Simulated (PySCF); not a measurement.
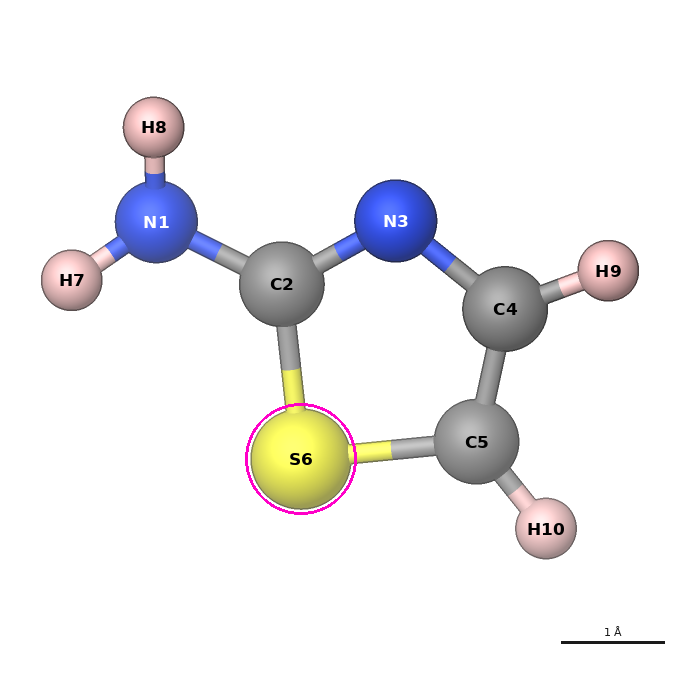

Orthographic view. Atoms fade into the background with distance from the viewer. The geometry was computed by an optimisation with PBE0-D3(BJ)/def2-SVP. No frequency run is at hand to confirm it as a minimum.

Question: Which atoms are bonded to the circled atom?

Answer: The circled atom is S6; it is bonded to C2, C5.

Question: Which two atoms are farthest apart in space?

Answer: H8 and H10, 5.49 Å.

Question: What is the shortest path along bonds from the circled atom to H7?

Answer: S6–C2–N1–H7, 3 bonds; through space the two are 2.87 Å apart.

Run time: the PBE0-D3(BJ)/def2-SVP geometry optimisation behind this (10 atoms in its input) took 52 s on one thread (processor not recorded).
